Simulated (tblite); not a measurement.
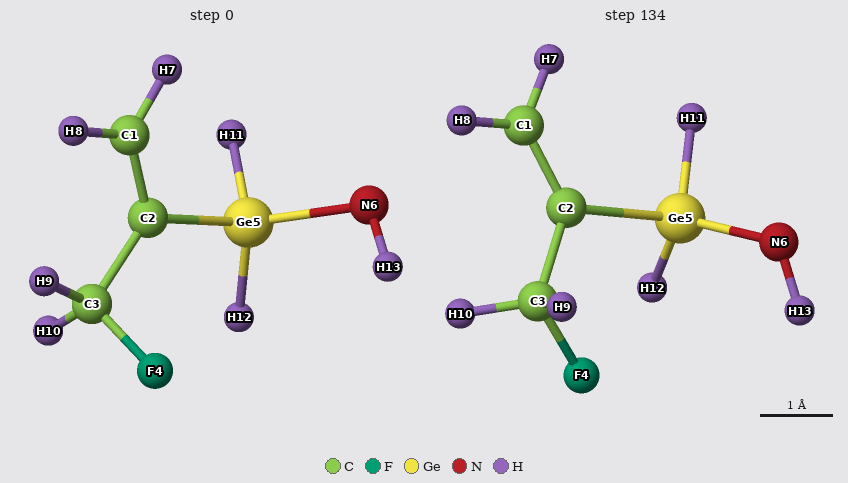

The structure of C3H7FGeN (multiplicity 2) before (left) and after (right) a relaxation, at one scale.

The picture is a ball-and-stick view, seen at a tilt.

The calculation used GFN2-xTB geometry optimisation, gas phase in tblite. 

Question: What changed between the two?

Answer: Over 134 geometry steps the energy falls by 0.442 eV. The atom that moves furthest after the best rigid fit is H9 (1.41 Å). By element the largest moves are H 1.41 Å, F 0.95 Å, N 0.66 Å, C 0.57 Å, Ge 0.15 Å. Among the contacts that change: Ge5–N6 1.858 → 1.747 Å, C2–Ge5 1.923 → 2.014 Å, Ge5–H11 1.571 → 1.502 Å, Ge5–H12 1.548 → 1.510 Å. Among the angles between lasting bonds that change: Ge5–N6–H13 108.9° → 120.4°, C3–C2–Ge5 122.3° → 113.1°, N6–Ge5–H12 113.3° → 120.4°. Among other motions, groups turn about C2–C3 by about 70°, C2–Ge5 by about 45°. The run took 0.75 s on 1 thread of Arm Neoverse V1, on a shared host.
